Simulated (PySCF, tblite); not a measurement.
# C4H5F: bond homolysis

Aim: compute the bond homolysis of C4H5F (`FC=C1CC1`).

Programs: tblite 0.8.0 and PySCF 2.14.0, with routines of our own; each step states its level. All values are computed. Atoms count from 0.

### Step 1. The starting structure

10 atoms, charge 0, multiplicity 1; geometry from: start built from the parent or by distance geometry.

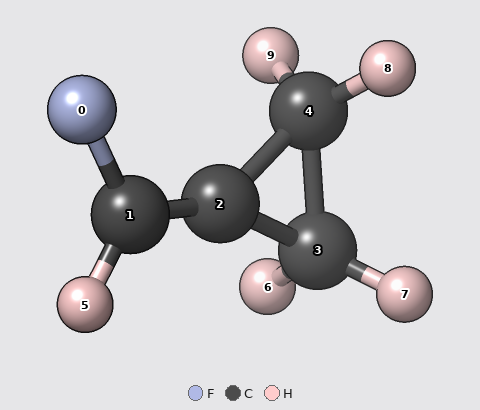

The starting geometry (fluorine light blue, carbon dark grey, hydrogen pink).

### Step 2. Relaxing the molecule with GFN2-xTB

What the job is given:

```
{"job": {"kind": "relax", "xc": "GFN2-xTB", "basis": "xTB"}, "charge": 0, "multiplicity": 1}
F      2.456900     0.802200     0.419300
C      1.673600    -0.238300    -0.013700
C      0.377200    -0.137400    -0.031300
C     -1.032600    -0.588900    -0.308500
C     -0.790200     0.791200     0.225400
H      2.206200    -1.149400    -0.278900
H     -1.325300    -1.395700     0.439200
H     -1.426700    -0.617600    -1.308000
H     -0.970100     1.634700    -0.469500
H     -1.151200     0.908500     1.280900
```

On the command line:

```
OMP_NUM_THREADS=1 python redox_run.py task.json out
```

This one command runs all jobs of the session in turn.

Standard output:

```text
step      E/eV     max force
  0    -428.94909    2.585
  1    -429.08871    1.928
  2    -429.17172    1.152
  3    -429.21126    0.541
  4    -429.22867    0.473
  5    -429.24286    0.412
  6    -429.25892    0.328
  7    -429.26672    0.217
  8    -429.27005    0.149
  9    -429.27184    0.139
 10    -429.27334    0.114
 11    -429.27432    0.077
 12    -429.27490    0.067
 13    -429.27531    0.054
 14    -429.27568    0.057
 15    -429.27599    0.053
 16    -429.27626    0.048
 17    -429.27651    0.049
 18    -429.27680    0.049
 19    -429.27712    0.054
 20    -429.27744    0.065
 21    -429.27769    0.056
 22    -429.27787    0.033
 23    -429.27799    0.032
 24    -429.27806    0.023
 25    -429.27810    0.018
 26    -429.27812    0.012
 27    -429.27813    0.010
 28    -429.27814    0.009
```

Step by step:

```csv
step,energy from step 0 (eV),largest force (eV/Å)
0,0.0000,2.5855
1,-0.1396,1.9278
2,-0.2226,1.1521
3,-0.2622,0.5405
4,-0.2796,0.4727
5,-0.2938,0.4118
6,-0.3098,0.3285
7,-0.3176,0.2172
8,-0.3210,0.1488
9,-0.3227,0.1389
10,-0.3243,0.1143
11,-0.3252,0.0774
12,-0.3258,0.0674
13,-0.3262,0.0537
14,-0.3266,0.0570
15,-0.3269,0.0530
16,-0.3272,0.0478
17,-0.3274,0.0489
18,-0.3277,0.0490
19,-0.3280,0.0542
20,-0.3284,0.0649
21,-0.3286,0.0562
22,-0.3288,0.0326
23,-0.3289,0.0316
24,-0.3290,0.0226
25,-0.3290,0.0178
26,-0.3290,0.0122
27,-0.3290,0.0104
28,-0.3290,0.0086
```

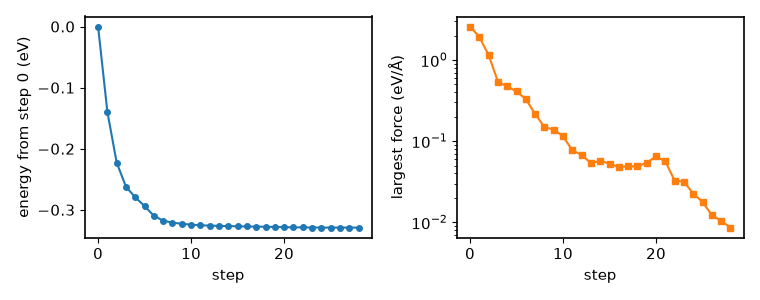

Energy and largest force along the relaxation.

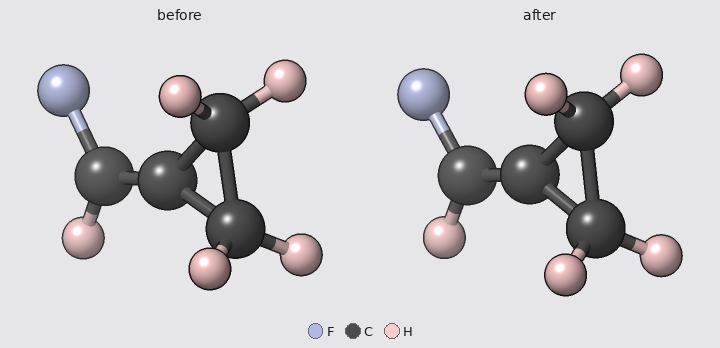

The geometry before (left) and after (right).

Distances of close pairs at the start and the end, largest changes first:

```csv
bond,before (Å),after (Å),change (Å)
C3–H6,1.138,1.081,-0.057
C2–C4,1.514,1.466,-0.048
C2–C3,1.506,1.464,-0.042
C4–H9,1.122,1.081,-0.041
C4–H8,1.108,1.081,-0.027
F0–C1,1.372,1.354,-0.019
C3–C4,1.499,1.512,+0.013
C1–H5,1.088,1.080,-0.008
```

The next job starts from the end point, and lists it.

### Step 3. Harmonic vibrations with GFN2-xTB

What the job is given:

```
{"job": {"kind": "ir", "xc": "GFN2-xTB", "basis": "xTB"}, "charge": 0, "multiplicity": 1}
F      2.484455     0.734028     0.401612
C      1.630229    -0.232867    -0.008314
C      0.337229    -0.058361    -0.009470
C     -0.990981    -0.609347    -0.286840
C     -0.825852     0.793885     0.252536
H      2.155844    -1.124445    -0.318444
H     -1.377517    -1.375185     0.370679
H     -1.287670    -0.735791    -1.318246
H     -1.010333     1.628418    -0.408543
H     -1.097637     0.988974     1.279974
```

Standard output:

```text
mode    cm-1     km/mol
  1     189.0      2.42
  2     230.7      0.67
  3     344.9      5.17
  4     526.1      9.91
  5     749.4      2.06
  6     775.1      2.57
  7     820.5      8.63
  8     917.0      2.52
  9    1034.9     57.57
 10    1040.6      0.09
 11    1042.0     16.57
 12    1074.2      7.00
 13    1084.6     51.76
 14    1126.0      0.07
 15    1182.6     36.99
 16    1278.5     60.73
 17    1420.1      0.90
 18    1447.3     10.86
 19    1895.2     22.65
 20    3067.0     19.69
 21    3070.9      3.89
 22    3072.9     12.69
 23    3078.2     29.91
 24    3088.2     36.79
ZPE 200.708  H(298)-E 216.358  G(298)-E 127.461 kJ/mol  S 298.16 J/(mol K)
```

Hardware: 1 thread of Arm Neoverse V2, shared host.

The strongest bands and the atoms that carry them (share of the mass-weighted mode):

```csv
cm⁻¹,km/mol,atoms
1035,57.6,"H6 23 %, H7 23 %, C1 13 %, C4 13 %"
1085,51.8,"C3 24 %, C4 14 %, H6 12 %, H7 12 %"
1183,37.0,"H5 32 %, C3 24 %, C4 14 %"
1278,60.7,"H5 52 %, C1 22 %"
1895,22.6,"C2 64 %, C1 29 %"
3067,19.7,H5 92 %
3078,29.9,"H8 43 %, H9 33 %, H7 11 %"
3088,36.8,"H9 28 %, H8 27 %, H7 21 %, H6 15 %"
```

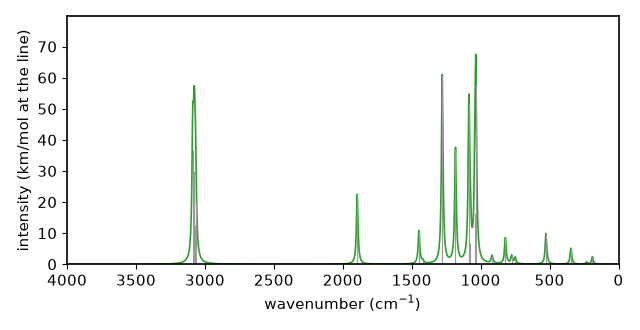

The infrared spectrum from these modes, unscaled. Lines are broadened to a width of 14 cm⁻¹ (Lorentzian).

### Step 4. Relaxing the molecule at PBE0-D3(BJ)/def2-SVP

The job, as its differences from that of step 3:

```diff
@@ -1,2 +1,2 @@
-{"job": {"kind": "ir", "xc": "GFN2-xTB", "basis": "xTB"}, "charge": 0, "multiplicity": 1}
+{"job": {"xc": "PBE0", "basis": "def2-SVP", "d3": "d3bj", "grid": 1, "kind": "geom"}, "charge": 0, "multiplicity": 1}
 F      2.484455     0.734028     0.401612
```

Standard output:

```text
step   0  E = -254.73158296  max force = 0.019027
step   1  E = -254.73284246  max force = 0.005313
step   2  E = -254.73288352  max force = 0.000531
step   3  E = -254.73288683  max force = 0.001460
step   4  E = -254.73289506  max force = 0.000627
step   5  E = -254.73289603  max force = 0.000370
optimisation converged
```

Wall time 13 s (1 thread of Arm Neoverse V2, shared host).

The steps of the relaxation:

```csv
step,energy from step 0 (eV),largest force component (eV/Å)
0,0.0000,0.9784
1,-0.0343,0.2732
2,-0.0354,0.0273
3,-0.0355,0.0751
4,-0.0357,0.0322
5,-0.0357,0.0190
```

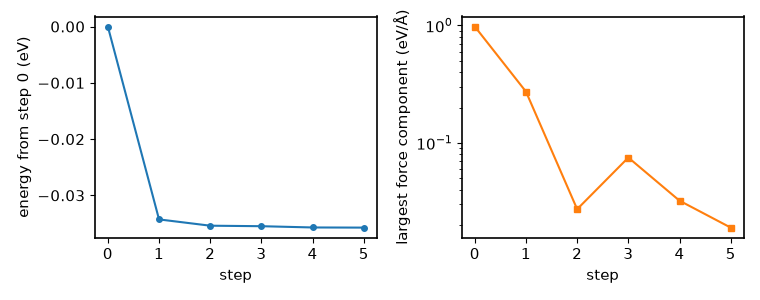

Energy and largest force along the relaxation.

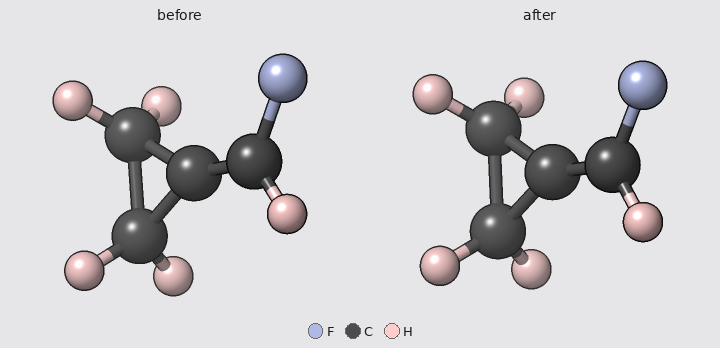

Before and after, at one scale.

Close pairs (by a distance rule), those that changed most:

```csv
bond,before (Å),after (Å),change (Å)
F0–C1,1.354,1.333,-0.020
C4–H8,1.081,1.096,+0.015
C4–H9,1.081,1.096,+0.015
C3–H7,1.081,1.096,+0.015
C3–H6,1.081,1.096,+0.015
C1–H5,1.080,1.094,+0.014
C1–C2,1.305,1.317,+0.013
C3–C4,1.512,1.523,+0.011
```

The final coordinates are the input of the step that follows.

```csv
at the end point,value
point group (found at 0.08 Å tolerance),Cs
"rotational constants (GHz, main isotopes)","15.924, 3.170, 2.742"
dipole moment (D),1.57
```

### Step 5. Harmonic vibrations (C₄H₅F): PBE0-D3(BJ)/def2-SVP

What the job is given:

```
{"job": {"xc": "PBE0", "basis": "def2-SVP", "d3": "d3bj", "grid": 2, "kind": "hessian"}, "charge": 0, "multiplicity": 1}
F      2.528935     0.570477     0.398032
C      1.626641    -0.319284    -0.016561
C      0.332390    -0.073521    -0.011423
C     -1.019901    -0.551537    -0.294202
C     -0.770808     0.839792     0.273324
H      2.077917    -1.256762    -0.355174
H     -1.459117    -1.305548     0.368562
H     -1.341088    -0.629970    -1.338920
H     -0.918994     1.700894    -0.387811
H     -1.037149     1.025816     1.319740
```

Standard output:

```text
coarse grid: 8536 points
cycle   1  E = -254.6573199132  dE =  7.064e-01  |g| = 4.481e-01  |ddm| = 3.279e+00
cycle   2  E = -254.6315215595  dE =  2.580e-02  |g| = 5.891e-01  |ddm| = 1.020e+00
cycle   3  E = -254.6958469066  dE = -6.433e-02  |g| = 6.233e-02  |ddm| = 5.890e-01
cycle   4  E = -254.6966384840  dE = -7.916e-04  |g| = 3.056e-02  |ddm| = 9.423e-02
cycle   5  E = -254.6968458514  dE = -2.074e-04  |g| = 8.963e-03  |ddm| = 3.631e-02
cycle   6  E = -254.6968627486  dE = -1.690e-05  |g| = 2.644e-03  |ddm| = 1.181e-02
cycle   7  E = -254.6968644290  dE = -1.680e-06  |g| = 2.426e-04  |ddm| = 2.950e-03
final grid: 83296 points
cycle   8  E = -254.7328466508  dE = -1.698e-05  |g| = 5.995e-03  |ddm| = 1.985e-02
cycle   9  E = -254.7328419020  dE =  4.749e-06  |g| = 7.785e-03  |ddm| = 1.344e-02
cycle  10  E = -254.7328554232  dE = -1.352e-05  |g| = 1.298e-03  |ddm| = 8.115e-03
cycle  11  E = -254.7328557992  dE = -3.760e-07  |g| = 1.542e-04  |ddm| = 1.429e-03
cycle  12  E = -254.7328558032  dE = -3.927e-09  |g| = 9.101e-05  |ddm| = 2.100e-04
cycle  13  E = -254.7328558049  dE = -1.752e-09  |g| = 9.120e-06  |ddm| = 8.101e-05
cycle  14  E = -254.7328558049  dE = -1.501e-11  |g| = 4.543e-06  |ddm| = 1.452e-05
converged SCF energy = -254.7328558049

mode    cm-1
  1     194.5
  2     215.7
  3     368.9
  4     551.2
  5     766.2
  6     808.4
  7     831.9
  8     935.8
  9    1024.7
 10    1054.4
 11    1077.4
 12    1086.1
 13    1113.8
 14    1157.3
 15    1221.2
 16    1363.1
 17    1421.1
 18    1464.7
 19    1919.2
 20    3127.9
 21    3130.6
 22    3216.3
 23    3217.3
 24    3226.2
ZPE 206.320  H(298)-E 221.788  G(298)-E 133.132 kJ/mol  S 297.36 J/(mol K)
```

It took 89 s on 1 thread of Arm Neoverse V2, shared host; peak memory 1.4 GiB.

Zero-point energy 206.32 kJ/mol (xTB gave 200.71).

### Step 6. Single point (C₄H₅F): M06-2X/def2-TZVP

Geometry: PBE0-D3(BJ)/def2-SVP.

The job, as its differences from that of step 5:

```diff
@@ -1,2 +1,2 @@
-{"job": {"xc": "PBE0", "basis": "def2-SVP", "d3": "d3bj", "grid": 2, "kind": "hessian"}, "charge": 0, "multiplicity": 1}
+{"job": {"kind": "sp", "xc": "M06-2X", "basis": "def2-TZVP", "grid": 3}, "charge": 0, "multiplicity": 1}
 F      2.528935     0.570477     0.398032
```

Standard output:

```text
coarse grid: 38384 points
cycle   1  E = -255.1558478859  dE =  9.515e-01  |g| = 4.367e-01  |ddm| = 2.437e+00
cycle   2  E = -255.1583658603  dE = -2.518e-03  |g| = 4.681e-01  |ddm| = 7.433e-01
cycle   3  E = -255.1932526653  dE = -3.489e-02  |g| = 4.705e-02  |ddm| = 3.709e-01
cycle   4  E = -255.1936827646  dE = -4.301e-04  |g| = 1.817e-02  |ddm| = 5.668e-02
cycle   5  E = -255.1937456660  dE = -6.290e-05  |g| = 8.203e-03  |ddm| = 1.907e-02
cycle   6  E = -255.1937595148  dE = -1.385e-05  |g| = 1.637e-03  |ddm| = 8.270e-03
cycle   7  E = -255.1937600868  dE = -5.720e-07  |g| = 4.580e-04  |ddm| = 1.696e-03
final grid: 119776 points
cycle   8  E = -255.1945635676  dE = -7.762e-06  |g| = 1.773e-03  |ddm| = 2.204e-02
cycle   9  E = -255.1945636139  dE = -4.635e-08  |g| = 1.785e-03  |ddm| = 2.862e-03
cycle  10  E = -255.1945641276  dE = -5.136e-07  |g| = 1.879e-04  |ddm| = 1.223e-03
cycle  11  E = -255.1945641348  dE = -7.189e-09  |g| = 9.336e-05  |ddm| = 2.211e-04
converged SCF energy = -255.1945641348
```

It took 14 s on 1 thread of Arm Neoverse V2, shared host; peak memory 0.86 GiB.

The fields below are evaluated on a grid from the run's orbitals.

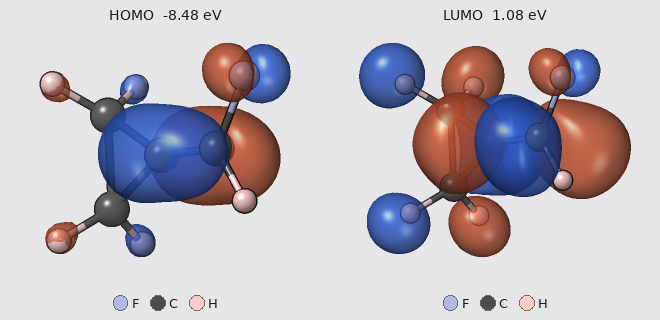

M06-2X/def2-TZVP orbitals near the gap, drawn at the value that encloses 70 % of each; the two colours are the two signs.

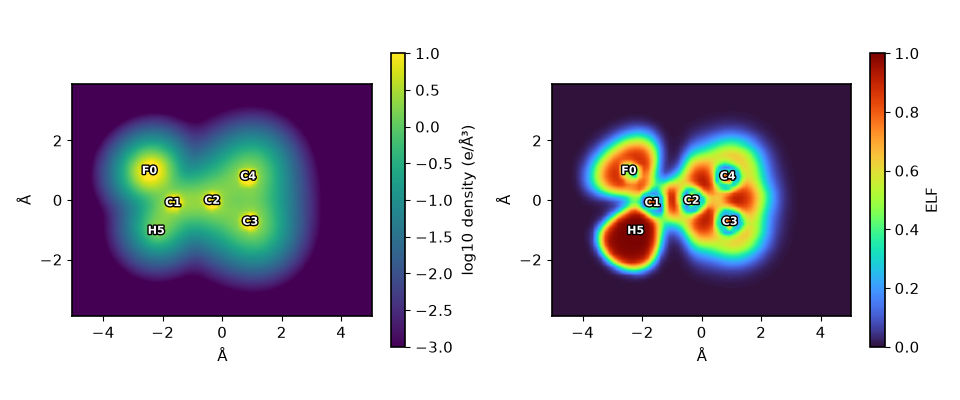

Density (left) and ELF (right) in a plane through or near 6 of the atoms.

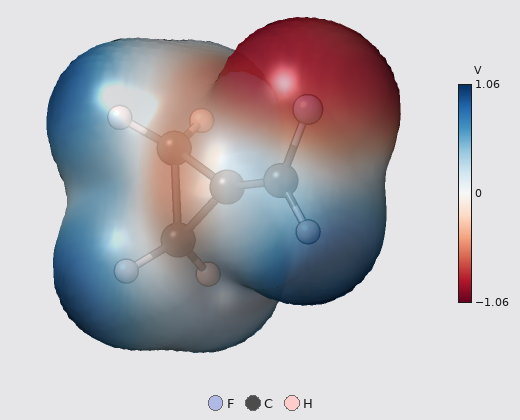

The potential that a unit positive charge feels on the 0.002 e/bohr³ surface, from -0.93 V near F0 to 1.06 V near H5.

### Step 7. Optimising the geometry with GFN2-xTB

This step treats C4H5 radical, labelled `[CH]=C1CC1` (the label fixes atoms and charge, not where charge and spin sit).

What the job is given:

```
{"job": {"kind": "relax", "xc": "GFN2-xTB", "basis": "xTB"}, "charge": 0, "multiplicity": 2}
C      1.642900    -0.325400    -0.021800
C      0.321700    -0.064900    -0.034400
C     -1.002500    -0.559100    -0.291000
C     -0.773300     0.854400     0.252700
H      2.074700    -1.260600    -0.343800
H     -1.470100    -1.307300     0.359800
H     -1.340700    -0.624100    -1.349900
H     -0.907500     1.709900    -0.382800
H     -1.028100     1.019000     1.318500
```

Standard output:

```text
step      E/eV     max force
  0    -297.59948    5.835
  1    -297.67104    6.962
  2    -297.90314    1.152
  3    -297.92392    0.552
  4    -297.94138    0.394
  5    -297.94673    0.287
  6    -297.95553    0.249
  7    -297.96069    0.278
  8    -297.96412    0.180
  9    -297.96663    0.143
 10    -297.97022    0.216
 11    -297.97470    0.235
 12    -297.97900    0.226
 13    -297.98200    0.165
 14    -297.98415    0.182
 15    -297.98626    0.178
 16    -297.98809    0.137
 17    -297.98898    0.080
 18    -297.98927    0.048
 19    -297.98942    0.048
 20    -297.98955    0.041
 21    -297.98963    0.022
 22    -297.98967    0.015
 23    -297.98969    0.014
 24    -297.98970    0.011
 25    -297.98970    0.007
```

Hardware: 1 thread of Arm Neoverse V2, shared host.

The steps of the relaxation:

```csv
step,energy from step 0 (eV),largest force (eV/Å)
0,0.0000,5.8348
1,-0.0716,6.9619
2,-0.3037,1.1517
3,-0.3244,0.5520
4,-0.3419,0.3942
5,-0.3472,0.2871
6,-0.3560,0.2486
7,-0.3612,0.2778
8,-0.3646,0.1797
9,-0.3671,0.1425
10,-0.3707,0.2156
11,-0.3752,0.2346
12,-0.3795,0.2259
13,-0.3825,0.1648
14,-0.3847,0.1815
15,-0.3868,0.1781
16,-0.3886,0.1373
17,-0.3895,0.0803
18,-0.3898,0.0479
19,-0.3899,0.0476
20,-0.3901,0.0412
21,-0.3901,0.0217
22,-0.3902,0.0153
23,-0.3902,0.0137
24,-0.3902,0.0106
25,-0.3902,0.0073
```

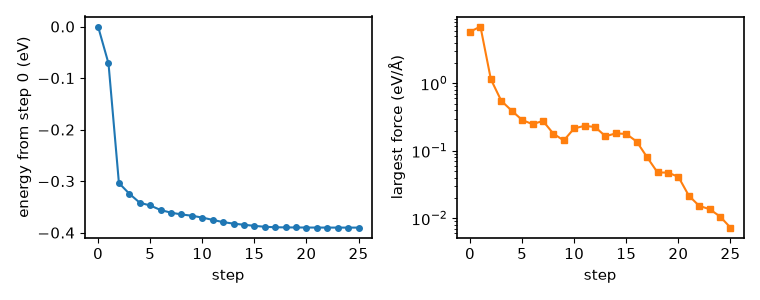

Energy and force, step by step.

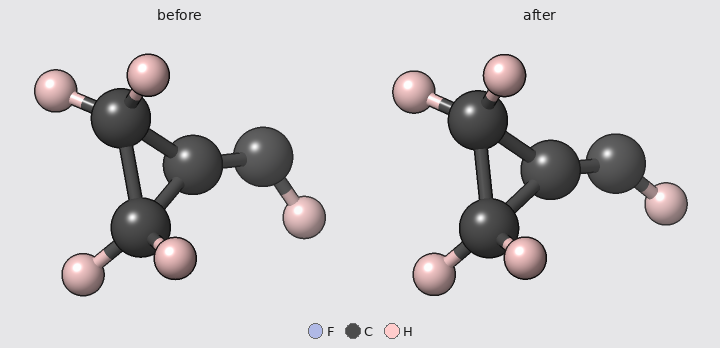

Before and after, at one scale.

Distances of close pairs at the start and the end, largest changes first:

```csv
bond,before (Å),after (Å),change (Å)
C0–C1,1.347,1.262,-0.085
C1–C2,1.437,1.514,+0.078
C2–H6,1.113,1.080,-0.033
C2–C3,1.532,1.499,-0.032
C3–H8,1.108,1.081,-0.027
C1–C3,1.458,1.483,+0.024
C0–H4,1.079,1.059,-0.020
C2–H5,1.096,1.080,-0.016
```

The next job starts from the end point, and lists it.

### Step 8. Harmonic vibrations with GFN2-xTB

What the job is given:

```
{"job": {"kind": "ir", "xc": "GFN2-xTB", "basis": "xTB"}, "charge": 0, "multiplicity": 2}
C      1.565000    -0.393851    -0.050812
C      0.328941    -0.141554    -0.041351
C     -1.111549    -0.529637    -0.301256
C     -0.762110     0.816613     0.258541
H      2.290001    -1.128203    -0.290336
H     -1.540500    -1.274309     0.352834
H     -1.417850    -0.603181    -1.334298
H     -0.854966     1.680453    -0.384708
H     -0.979953     1.015537     1.298560
```

Standard output:

```text
mode    cm-1     km/mol
  1     304.2      0.07
  2     328.2      3.70
  3     614.1     62.97
  4     646.1     17.71
  5     764.5      3.78
  6     784.5      0.84
  7     829.0      1.53
  8     855.6     12.51
  9     990.7      0.00
 10     997.9      4.59
 11    1046.0      2.53
 12    1130.9      0.01
 13    1199.0      3.90
 14    1408.3      0.01
 15    1441.3      0.27
 16    1895.7      3.71
 17    3066.1     14.23
 18    3070.5      4.11
 19    3074.7     27.91
 20    3093.2     48.76
 21    3246.6      9.01
ZPE 184.148  H(298)-E 198.149  G(298)-E 114.188 kJ/mol  S 281.61 J/(mol K)
```

Hardware: 1 thread of Arm Neoverse V2, shared host.

The strongest bands and the atoms that carry them (share of the mass-weighted mode):

```csv
cm⁻¹,km/mol,atoms
614,63.0,"H4 62 %, C0 25 %"
646,17.7,"H4 77 %, C0 12 %"
856,12.5,"C3 31 %, C1 22 %, C0 17 %, C2 14 %"
998,4.6,"H5 38 %, H6 37 %, C2 22 %"
3066,14.2,"H8 45 %, H7 41 %"
3075,27.9,"H6 43 %, H5 43 %"
3093,48.8,"H5 35 %, H6 34 %, H7 11 %, H8 10 %"
3247,9.0,H4 90 %
```

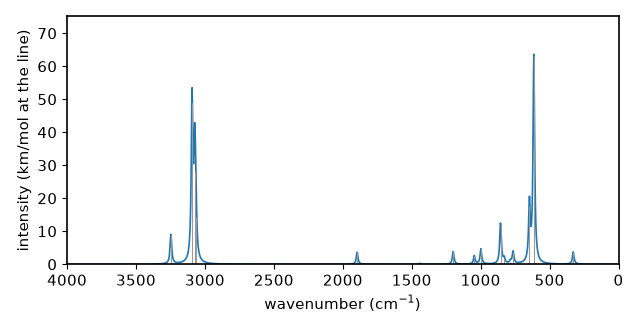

The infrared spectrum from these modes, unscaled. Lines are broadened to a width of 14 cm⁻¹ (Lorentzian).

(Part 1 of 3 ends here.)
